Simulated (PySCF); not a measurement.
# NMR shielding calculation, with input and output: GaH$_{2}$F

System: GaH$_{2}$F, SMILES [F][GaH2].
Method: GIAO PBE0/def2-TZVP NMR shielding, non-relativistic, gas phase (PySCF 2.14.0).

The geometry comes from this level: GFN2-xTB. It belongs to a series of runs on one base structure; here: PBE0/def2-TZVP; grid level 1; aux def2-universal-jkfit. Figures and captions count atoms from 1; the log counts them from 0 in places.

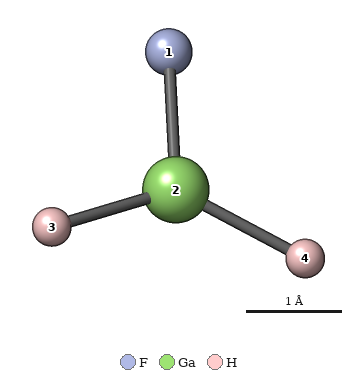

Fig. 1: The structure (ball-and-stick view, seen at a tilt; atoms are numbered from 1 in the order of the input). Sticks mark near contacts. Bond lengths as drawn: F–Ga 1.73 Å and Ga–H 1.54 Å.

Input file:
```
{"job": {"kind": "nmr", "xc": "PBE0", "basis": "def2-TZVP", "pop": false, "grid": 1, "scf": {"aux": "def2-universal-jkfit"}}, "charge": 0, "multiplicity": 1}
F     -1.122718    -1.180713    -0.002990
Ga     0.071534     0.073694    -0.005654
H      1.538050    -0.403725    -0.000854
H     -0.476632     1.515517    -0.013355
```

The first line tells a small driver script what to run in PySCF; the rest is the geometry in Å.

Machine: 1 CPU thread, shared host.

Launched with:
```bash
OMP_NUM_THREADS=1 python <driver script> task.json out
```

What the program printed:
```
final grid: 17664 points
cycle   1  E = -2025.5075797265  dE = -4.983e-01  |g| = 9.402e-01  |ddm| = 1.509e+00
cycle   2  E = -2025.1899707520  dE =  3.176e-01  |g| = 1.762e+00  |ddm| = 1.193e+00
cycle   3  E = -2025.6087295745  dE = -4.188e-01  |g| = 2.235e-01  |ddm| = 8.352e-01
cycle   4  E = -2025.6147650243  dE = -6.035e-03  |g| = 4.696e-02  |ddm| = 1.169e-01
cycle   5  E = -2025.6149688446  dE = -2.038e-04  |g| = 6.922e-03  |ddm| = 1.841e-02
cycle   6  E = -2025.6149786156  dE = -9.771e-06  |g| = 4.960e-04  |ddm| = 4.677e-03
cycle   7  E = -2025.6149786988  dE = -8.322e-08  |g| = 1.652e-04  |ddm| = 7.145e-04
cycle   8  E = -2025.6149787035  dE = -4.727e-09  |g| = 2.719e-05  |ddm| = 1.345e-04
cycle   9  E = -2025.6149787036  dE = -1.287e-10  |g| = 3.432e-06  |ddm| = 1.867e-05
converged SCF energy = -2025.6149787036

GIAO shielding tensors (ppm)
atom      isotropic    diamagn.    paramagn.     s11        s22        s33       span
  0 F      295.910     465.421    -169.511    110.919    296.366    480.445    369.526
  1 Ga    1384.304    2639.383   -1255.079   1169.414   1298.118   1685.380    515.967
  2 H       25.930      27.205      -1.275     20.157     20.538     37.095     16.938
  3 H       25.927      27.201      -1.274     20.156     20.538     37.087     16.931
```

Key numbers:

```csv
quantity,value
outcome,converged
total energy,−2025.614979 hartree
HOMO,−8.91 eV
LUMO,−1.57 eV
dipole moment,2.00 D
"isotropic shielding, F",295.9 ppm
"isotropic shielding, Ga",1384.3 ppm
"isotropic shielding, H",25.9 ppm
wall time,5.4 s
peak memory,0.32 GiB
```

Settings chosen away from the usual ones: PBE0/def2-TZVP; grid level 1; aux def2-universal-jkfit. Spin–orbit coupling is left out, which matters for the heavy atoms.

Hardware: one thread of Intel Xeon at 2.5 GHz. The machine was shared with other jobs.
